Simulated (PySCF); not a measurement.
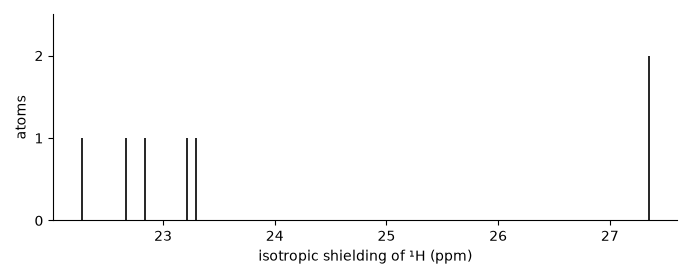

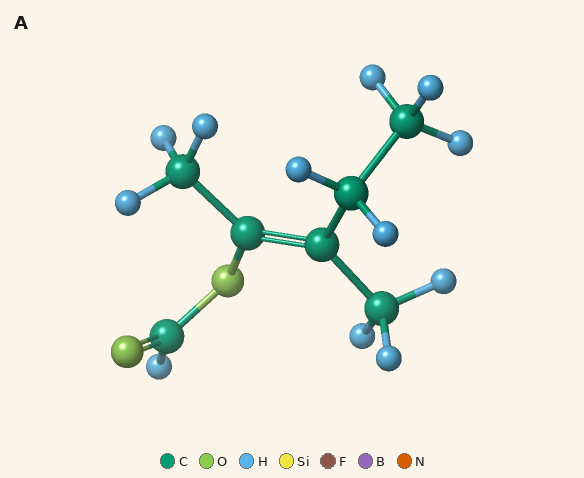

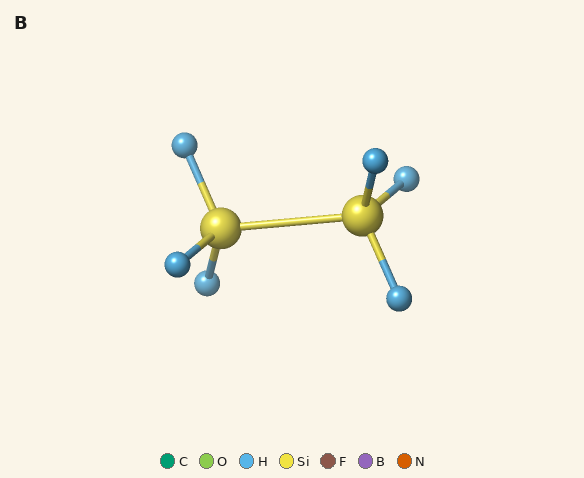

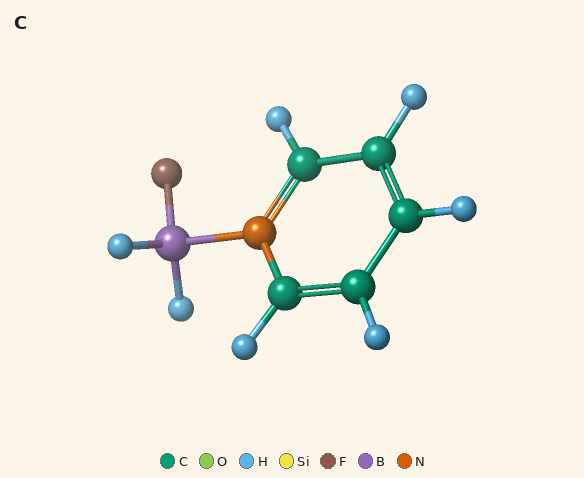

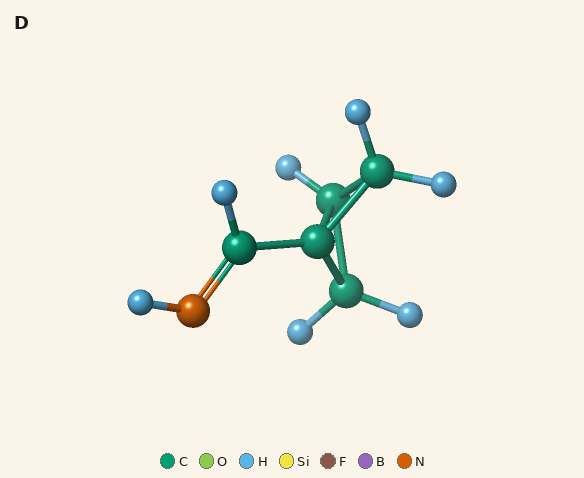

The sticks are computed shieldings of one of the molecules, for one fixed geometry (PBE0-D3(BJ)/def2-SVP) with near-equal lines merged to their mean. Low shielding means a high chemical shift. Method: GIAO PBE0/pcSseg-1 NMR shielding, non-relativistic, IEF-PCM methanol (PySCF 2.14.0).

Question: Match the spectrum to a structure.

Answer: C, `F[BH2-][n+]1ccccc1`. Its 7 H atoms give lines at 22.27, 22.67, 22.84, 23.21, 23.30, 27.35 (2 atoms) ppm.

Timing: 4 timed runs behind this (PBE0/pcSseg-1 NMR shielding; inputs of 8 to 21 atoms) took 3.5 to 30 s of wall time each, on one thread of various AMD EPYC, Arm Neoverse and Intel Xeon processors. The hosts were shared with other jobs, which can slow a run.
